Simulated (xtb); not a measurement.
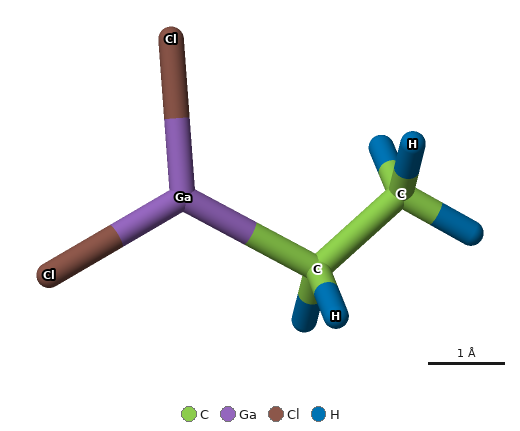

The structure (stick view, seen at a tilt). Sticks mark near contacts. Bond lengths as drawn: Cl–Ga 2.11 Å, C–C 1.52 Å, C–Ga 2.07 Å and C–H 1.09 to 1.10 Å.

## Frequency calculation, with input and output: C$_{2}$H$_{5}$Cl$_{2}$Ga (part 1 of 2)

C$_{2}$H$_{5}$Cl$_{2}$Ga, SMILES C[CH2][Ga]([Cl])[Cl], computed with GFN2-xTB (xtb 6.7.1).

The geometry was optimised with GFN2-xTB.

### Input file (struc.tmol)
```
$coord
      0.373920108280     -2.230727203814      1.256252133129  c
      1.064218164344      0.532751589054      0.820783644970  c
     -1.152732936022      2.134918089296     -1.974442546793  ga
     -3.951568504682      0.035526851143     -3.868515041505  cl
     -0.785256793827      5.930886544877     -3.121922044188  cl
     -1.596157171165     -2.412008630950      1.832807573752  h
      1.560271272059     -3.042496855170      2.731825880282  h
      0.634418854559     -3.331398185103     -0.466289921251  h
      3.042610238737      0.731248421185      0.245872266075  h
      0.810257870456      1.651318276743      2.543628055530  h
$end
```

### File xcontrol
```
$hess
   step=0.05
$end
```

Command:
```bash
xtb struc.tmol -c 0 -u 0 -I xcontrol --hess > struc.out 2> xtb.err
```

### Output
```
* xtb version 6.7.1
   ID    Z sym.   atoms
    1    6 c      1, 2
    2   31 ga     3
    3   17 cl     4, 5
    4    1 h      6-10

           -------------------------------------------------
          |                Calculation Setup                |
           -------------------------------------------------

          program call               : xtb struc.tmol -c 0 -u 0 -I xcontrol --hess
          coordinate file            : struc.tmol
          omp threads                :                     1

           -------------------------------------------------
          |                 G F N 2 - x T B                 |
           -------------------------------------------------

      * Hamiltonian:
        H0-scaling (s, p, d)           1.850000    2.230000    2.230000
        zeta-weighting                 0.500000
      * Dispersion:
        s8                             2.700000
        a1                             0.520000
        a2                             5.000000
        s9                             5.000000
      * Repulsion:
        kExp                           1.500000    1.000000
        rExp                           1.000000
      * Coulomb:
        alpha                          2.000000
        third order                    shell-resolved
        anisotropic                    true
        a3                             3.000000
        a5                             4.000000
        cn-shift                       1.200000
        cn-exp                         4.000000
        max-rad                        5.000000

          ...................................................
          :                      SETUP                      :
          :.................................................:
          :  # basis functions                  43          :
          :  # atomic orbitals                  40          :
          :  # shells                           18          :
          :  # electrons                        30          :
          :  max. iterations                   250          :
          :  Hamiltonian                  GFN2-xTB          :
          :  restarted?                      false          :
          :  GBSA solvation                  false          :
          :  PC potential                    false          :
          :  electronic temp.          300.0000000     K    :
          :  accuracy                    1.0000000          :
          :  -> integral cutoff          0.2500000E+02      :
          :  -> integral neglect         0.1000000E-07      :
          :  -> SCF convergence          0.1000000E-05 Eh   :
          :  -> wf. convergence          0.1000000E-03 e    :
          :  Broyden damping             0.4000000          :
          :  net charge                          0          :
          :  unpaired electrons                  0          :
          ...................................................

 iter      E             dE          RMSdq      gap      omega  full diag
   1    -17.3125028 -0.173125E+02  0.108E+01    4.20       0.0  T
   2    -17.3452187 -0.327159E-01  0.784E+00    4.16       1.0  T
   3    -17.3380558  0.716290E-02  0.356E+00    3.91       1.0  T
   4    -17.3548399 -0.167842E-01  0.123E+00    3.96       1.0  T
   5    -17.3578658 -0.302587E-02  0.370E-01    3.95       1.0  T
   6    -17.3578864 -0.205765E-04  0.184E-01    3.95       1.0  T
   7    -17.3579030 -0.166370E-04  0.495E-02    3.96       1.0  T
   8    -17.3579063 -0.332072E-05  0.180E-02    3.96       1.8  T
   9    -17.3579068 -0.430519E-06  0.129E-02    3.96       2.4  T
  10    -17.3579069 -0.144830E-06  0.448E-03    3.96       7.1  T
  11    -17.3579069 -0.294769E-07  0.137E-03    3.96      23.1  T
  12    -17.3579069 -0.116005E-08  0.138E-03    3.96      22.8  T
  13    -17.3579069 -0.453729E-08  0.389E-04    3.96      81.2  T
  14    -17.3579069 -0.555683E-09  0.234E-04    3.96     134.9  T

   *** convergence criteria satisfied after 14 iterations ***

         #    Occupation            Energy/Eh            Energy/eV
      -------------------------------------------------------------
         1        2.0000           -1.0620435             -28.8997
       ...           ...                  ...                  ...
         9        2.0000           -0.4634702             -12.6117
        10        2.0000           -0.4537896             -12.3482
        11        2.0000           -0.4529115             -12.3243
        12        2.0000           -0.4471451             -12.1674
        13        2.0000           -0.4441707             -12.0865
        14        2.0000           -0.4327938             -11.7769
        15        2.0000           -0.4152196             -11.2987 (HOMO)
        16                         -0.2697164              -7.3394 (LUMO)
        17                         -0.1490907              -4.0570
        18                         -0.0243242              -0.6619
        19                         -0.0043455              -0.1182
        20                          0.0050795               0.1382
       ...                                ...                  ...
        40                          1.7001707              46.2640
      -------------------------------------------------------------
                  HL-Gap            0.1455032 Eh            3.9593 eV
             Fermi-level           -0.3424680 Eh           -9.3190 eV

 SCC (total)                   0 d,  0 h,  0 min,  0.017 sec
 SCC setup                      ...        0 min,  0.000 sec (  0.714%)
 Dispersion                     ...        0 min,  0.000 sec (  0.384%)
 classical contributions        ...        0 min,  0.000 sec (  0.125%)
 integral evaluation            ...        0 min,  0.002 sec ( 14.921%)
 iterations                     ...        0 min,  0.009 sec ( 52.820%)
 molecular gradient             ...        0 min,  0.005 sec ( 29.183%)
 printout                       ...        0 min,  0.000 sec (  1.772%)

         :::::::::::::::::::::::::::::::::::::::::::::::::::::
         ::                     SUMMARY                     ::
         :::::::::::::::::::::::::::::::::::::::::::::::::::::
         :: total energy             -17.250522997311 Eh    ::
         :: gradient norm              0.000021719175 Eh/a0 ::
         :: HOMO-LUMO gap              3.959343792944 eV    ::
         ::.................................................::
         :: SCC energy               -17.357894944603 Eh    ::
         :: -> isotropic ES            0.015056777978 Eh    ::
         :: -> anisotropic ES          0.000166847274 Eh    ::
         :: -> anisotropic XC          0.003702157350 Eh    ::
         :: -> dispersion             -0.006675375057 Eh    ::
         :: repulsion energy           0.107371947292 Eh    ::
         :: add. restraining           0.000000000000 Eh    ::
         :: total charge               0.000000000000 e     ::
         :::::::::::::::::::::::::::::::::::::::::::::::::::::

           -------------------------------------------------
          |                Numerical Hessian                |
           -------------------------------------------------
step length          :   0.05000
SCC accuracy         :   0.30000
Hessian scale factor :   1.00000
frozen atoms in %    :   0.00000    0
RMS gradient         :   0.00002
estimated CPU  time      0.01 min

writing file <hessian>.

 projected vibrational frequencies (cm⁻¹)
eigval :       -0.00    -0.00    -0.00     0.00     0.00     0.00
eigval :       37.07    68.90   103.54   109.52   201.21   219.34
eigval :      330.63   373.96   465.07   629.73   913.91   972.12
eigval :     1048.46  1177.02  1198.79  1401.38  1434.23  1477.71
eigval :     1480.85  2907.92  2918.16  3000.95  3002.46  3008.01
           -------------------------------------------------
          |                Property Printout                |
           -------------------------------------------------

    * Orbital Energies and Occupations

         #    Occupation            Energy/Eh            Energy/eV
      -------------------------------------------------------------
         1        2.0000           -1.0620429             -28.8997
       ...           ...                  ...                  ...
         3        2.0000           -0.6353058             -17.2876
         4        2.0000           -0.5933472             -16.1458
         5        2.0000           -0.5619503             -15.2914
         6        2.0000           -0.5246913             -14.2776
         7        2.0000           -0.5059255             -13.7669
         8        2.0000           -0.4871546             -13.2562
         9        2.0000           -0.4634700             -12.6117
        10        2.0000           -0.4537893             -12.3482
        11        2.0000           -0.4529107             -12.3243
        12        2.0000           -0.4471445             -12.1674
        13        2.0000           -0.4441703             -12.0865
        14        2.0000           -0.4327932             -11.7769
        15        2.0000           -0.4152192             -11.2987 (HOMO)
        16                         -0.2697155              -7.3393 (LUMO)
        17                         -0.1490901              -4.0569
        18                         -0.0243237              -0.6619
        19                         -0.0043449              -0.1182
        20                          0.0050802               0.1382
        21                          0.0132883               0.3616
        22                          0.0190711               0.5190
        23                          0.0192625               0.5242
        24                          0.0201336               0.5479
        25                          0.0201767               0.5490
        26                          0.0226210               0.6155
       ...                                ...                  ...
        40                          1.7001716              46.2640
      -------------------------------------------------------------
                  HL-Gap            0.1455037 Eh            3.9594 eV
             Fermi-level           -0.3424674 Eh           -9.3190 eV
```

The xtb run behind this (10 atoms in its input) took 0.53 s on one thread of Intel Xeon at 2.7 GHz. The host was shared with other jobs.
